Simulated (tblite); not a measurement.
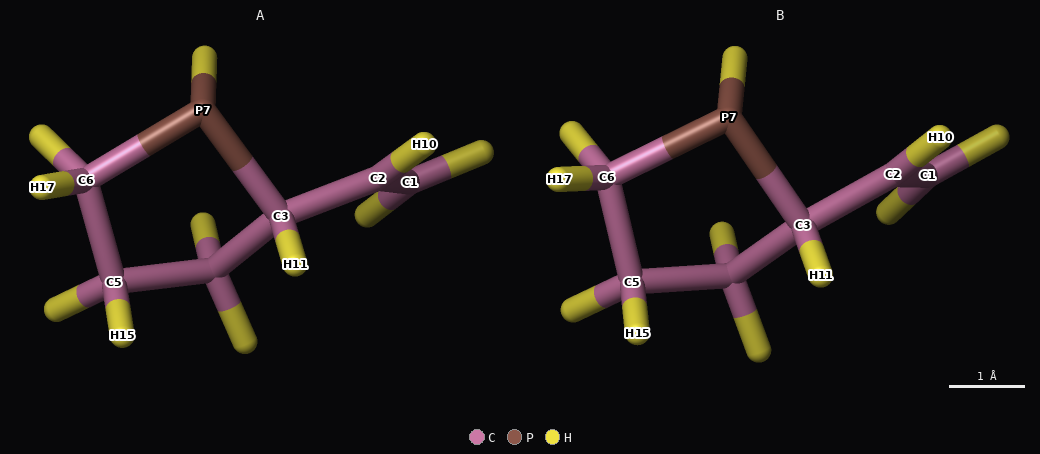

Two geometries of C₆H₁₁P, drawn at one scale. One is the start of a relaxation, the other its converged end. Style: stick. Shown at a tilt.

These are results of GFN2-xTB geometry optimisation, gas phase in tblite, not measurements. 

> Which one is relaxed?

Structure A is the relaxed one. The largest move after the best rigid fit is that of an H atom, 0.22 Å. Largest moves by element: H 0.22 Å, P 0.13 Å, C 0.13 Å. Among the contacts that change: C–C 1.345 → 1.321 Å, C–H 1.101 → 1.084 Å, C–C 1.539 → 1.526 Å, C–P 1.875 → 1.887 Å. Bond angles that change, for instance: C–C–P 101.8° → 110.6°, P–C–H 109.0° → 105.5°, C–P–H 96.5° → 93.3°. Over 65 geometry steps the energy falls by 0.143 eV. Cost: 0.44 s on 1 thread of Arm Neoverse V1 (shared host).
